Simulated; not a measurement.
The input:

```
crystal:
  lattice:
    - [0.0, 2.555063, 2.555063]
    - [2.555063, 0.0, 2.555063]
    - [2.555063, 2.555063, 0.0]
  atoms:
    - { symbol: Ir, position: [0.0, 0.0, 0.0] }
    - { symbol: Se, position: [0.5, 0.5, 0.5] }
  symmetry: { tolerance: 0.0003 }
kpoints:
  mp_grid: { grid: [11, 11, 11], shift: [0, 0, 0] }
  band_path:
    path:
      - [0.0, 0.0, 0.0]
      - [0.5, 0.0, 0.5]
      - [0.625, 0.25, 0.625]
      - [0.375, 0.375, 0.75]
      - [0.0, 0.0, 0.0]
      - [0.5, 0.5, 0.5]
      - [0.5, 0.25, 0.75]
      - [0.5, 0.0, 0.5]
    npoints: 8
magnetization:
  spin_polarized: false
scf:
  occupations: { method: fermi_dirac }
  lower_state_search: "off"
  max_iter: 200
hamiltonian:
  pseudopotentials: { kind: paw }
  xc: r2scan
basis:
  ecutwfc: 500
  fft_grid_basis: typed
output:
  forces: true
  stress: true
  eigenvalues: true
  bader: true
  populations: true
  elf: true
  write_potential: true
  volumetric_format: npy
  dos:
    e_range: [-12, 8]
    de: 0.05
    projected: { site_lists: { Ir: [Ir], Se: [Se] } }
checkpoint:
  read: saved_state
```

What will the band structure and density of states look like? The path is Γ–X–U–K–Γ–L–W–X.

A metal: 2 bands cross the Fermi level along this path. At X the nearest levels lie 0.28 eV below and 1.44 eV above the Fermi level. The density of states at the Fermi level is about 1.4 per eV and cell (mean within 0.25 eV), or 0.69 per atom. By projected weight, the states within 0.3 eV of the Fermi level are Ir 5d (60 %) and Se 4p (30 %).

The structure was built from a prototype or by substitution, so it need not be a known phase. Spin-orbit coupling is left out, which matters for Ir.

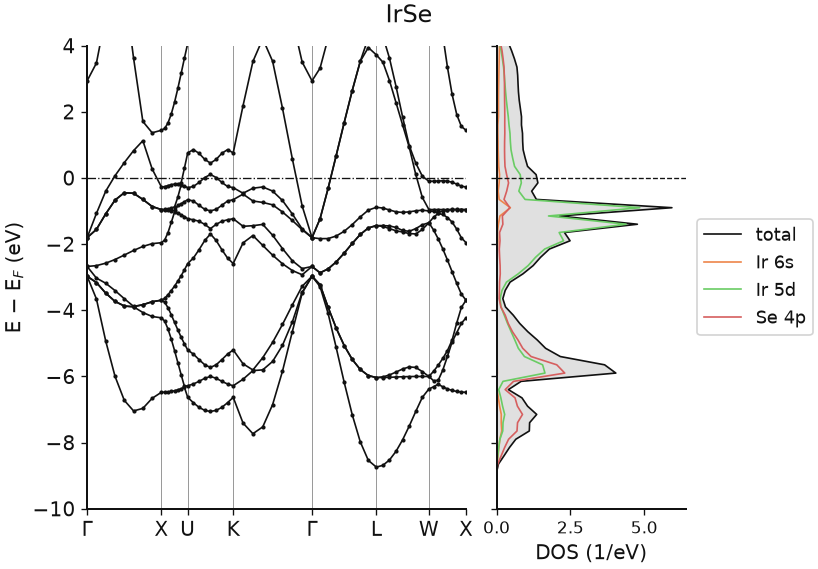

Band structure and density of states. Energies are counted from the Fermi level. The path runs straight from each named point to the next. The partial curves are projected on Löwdin-orthogonalised atomic shells.

Run time: the run behind this (2 atoms in its input) needed 25 s of wall time on one thread (processor not recorded). The program was a development build.
